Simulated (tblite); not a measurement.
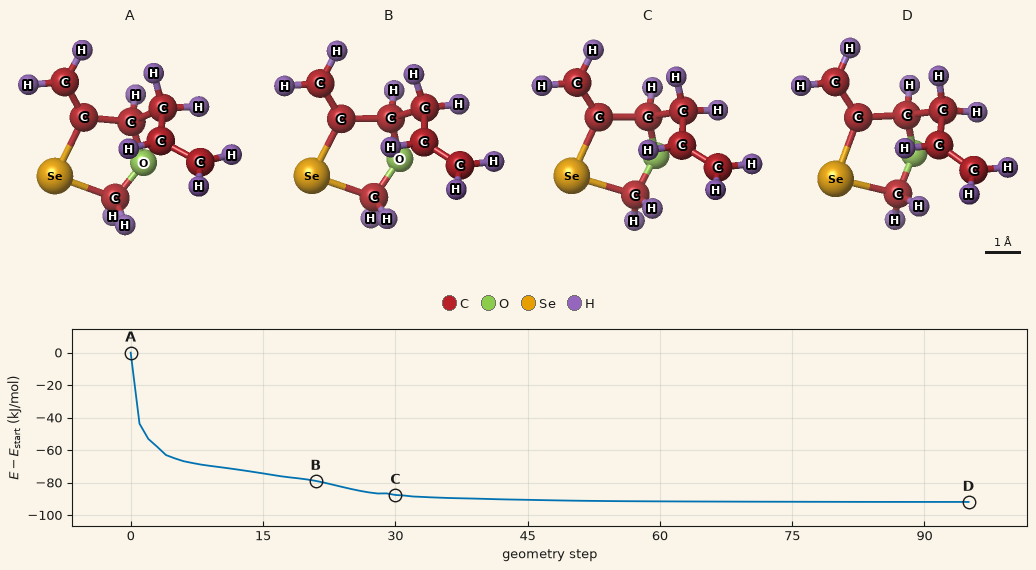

Frames of a relaxation of C₇H₁₀OSe, marked on the history of the run. Style: ball-and-stick. Shown at a tilt.

The calculation used GFN2-xTB geometry optimisation, gas phase in tblite. 

Describe the path.

Answer. An H atom moves most after the best rigid fit: 0.78 Å. Largest moves by element: H 0.78 Å, O 0.57 Å, Se 0.37 Å, C 0.29 Å. Some distances before and after: C–O 1.308 → 1.411 Å, C–O 1.320 → 1.375 Å, C–C 1.468 → 1.516 Å, C–Se 1.954 → 1.999 Å. Bond angles that change, for instance: C–O–C 124.3° → 112.2°, O–C–H 118.7° → 108.8°, O–C–H 112.6° → 104.6°. Groups turn about C–O by about 45°, C–O by about 40°, C–C by about 20°. The energy falls by 91.9 kJ/mol in 95 geometry steps. Cost: 2 s on 1 thread of Intel(R) Xeon(R) Processor @ 2.70GHz, on a shared host. From step 0 to 21: the O atom moves most (0.36 Å), energy −78.9 kJ/mol. From step 21 to 30: an H atom moves most (0.38 Å), energy −8.63 kJ/mol. From step 30 to 95: the Se atom moves most (0.33 Å), energy −4.31 kJ/mol.

```
step  E − E(0), kJ/mol
   0              0.00
   1            -43.71
   2            -53.09
   3            -57.91
   4            -63.01
   5            -65.06
   6            -66.81
   7            -67.92
   8            -68.92
   9            -69.68
  10            -70.38
  14            -73.48
  19            -77.34
  23            -81.37
  28            -86.67
  32            -88.52
  37            -89.57
  41            -90.13
  46            -90.69
  50            -91.08
  55            -91.37
  59            -91.50
  64            -91.61
  68            -91.68
  73            -91.75
  77            -91.78
  82            -91.83
  86            -91.85
  91            -91.87
  95            -91.88
```
